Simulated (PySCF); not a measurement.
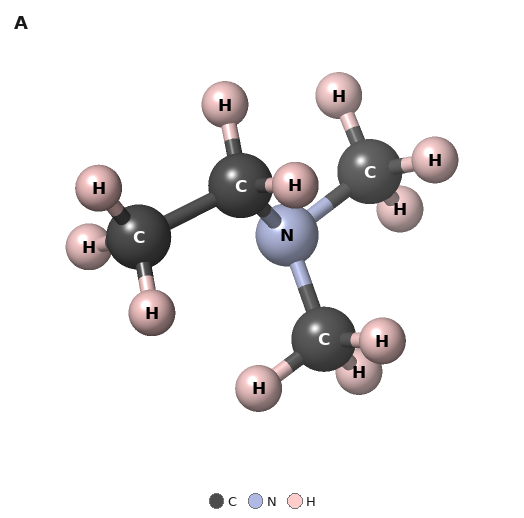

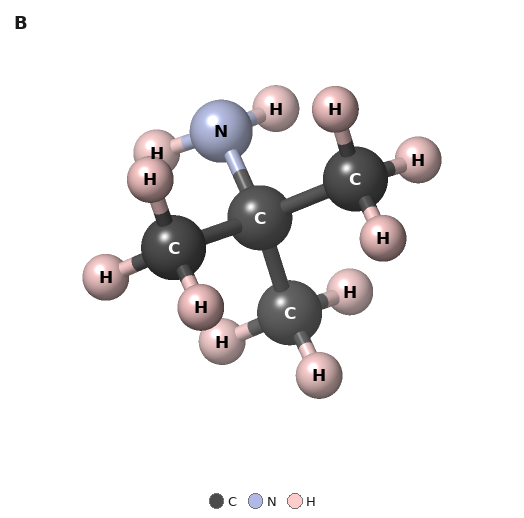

2 stationary structures of one formula. Geometries: GFN2-xTB. Electronic energies: PBE0/pcSseg-1 (PySCF 2.14.0), without zero-point energy. No frequency run is at hand to confirm each as a minimum. Each is one conformer, not always the lowest.

**Which is lowest in energy, and by how much?**

B is lowest; A lies 58.7 kJ/mol above it. A is `CCN(C)C`, B is `CC(C)(C)N`.

Run times: of two timed runs behind this (PBE0/pcSseg-1 NMR shielding; inputs of 16 atoms), the shorter took 13 s of wall time and the longer 24 s, on one thread (processor not recorded).
